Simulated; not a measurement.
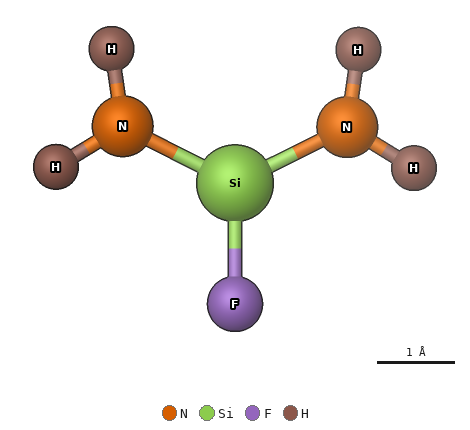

Figure 1. The structure as given in the input (ball-and-stick view, seen on its broad side). Bond lengths as drawn: F–Si 1.57 Å, H–N 1.02 Å and N–Si 1.64 Å.

**SiN2H4F (charge +1): single-point calculation**

- system: SiN2H4F, charge +1
- method: BLYP/def2-SVP, RKS

The geometry was optimised with PBE0/def2-SVP.

**Input file**
```yaml
crystal:
  periodic: [false, false, false]
  atoms:
    - {symbol: N, position_ang: [-0.853632, 1.123387, -0.442577]}
    - {symbol: Si, position_ang: [0.121068, -0.195515, -0.428435]}
    - {symbol: "N", position_ang: [0.755818, -0.930041, 0.893427]}
    - {symbol: F, position_ang: [0.484224, -0.819542, -1.825325]}
    - {symbol: H, position_ang: [-1.205391, 1.524082, -1.311446]}
    - {symbol: H, position_ang: [-1.169548, 1.622724, 0.386312]}
    - {symbol: H, position_ang: [1.354347, -1.751812, 0.817877]}
    - {symbol: H, position_ang: [0.605214, -0.630484, 1.854567]}
basis:
  gaussian: {orbitals: def2-SVP}
total_charge: 1
hamiltonian: {xc: {name: BLYP}}
```

Launch command:
```bash
dft run in.yaml --threads 1 --pin off --max-ram 3480MiB --events-out events.jsonl --progress --plain --runs-dir runs
```

**The program's output**
```
Functional definition: BLYP
  name "BLYP"
  parameter beta = 0.0042
  parameter a = 0.04918
  parameter b = 0.132
  parameter c = 0.2533
  parameter d = 0.349
  exchange = b88_x(beta = beta)
  correlation = lyp_c(a = a, b = b, c = c, d = d)
920 factors; their error is unknown
mean field evaluation 1: about -13598.8951 eV, gradient 1.2e2 eV
mean field evaluation 2: about -13545.9111 eV, gradient 1.9e2 eV
mean field evaluation 4: about -13626.7477 eV, gradient 1.3e1 eV
mean field evaluation 8: about -13627.0605 eV, gradient 2.5e-1 eV
mean field evaluation 16: about -13626.9974 eV, gradient 1.8e-4 eV
mean field -13626.99738428 eV, -500.7829171618 hartree, gradient 1.3e-5 eV, S^2 0.000000; 0 other end points of the search recorded, 0 dependent functions left out
reference -13626.99763772 eV, -500.7829264753 hartree; 20, 20 occupied and 60, 60 virtual orbitals, 920 factors
Total energy: -13626.99763772 eV, -500.7829264753 hartree
```

**Results in brief**

| quantity | value |
| --- | --- |
| outcome | converged |
| total energy | −500.782926 hartree |
| basis functions | 80 |
| SCF solution under orbital rotations | stable |
| hardware | 1 thread of Arm Neoverse V1, 24 GiB of memory available, shared host |
| wall time | 1.9 s |
| peak memory | 0.1 GiB |
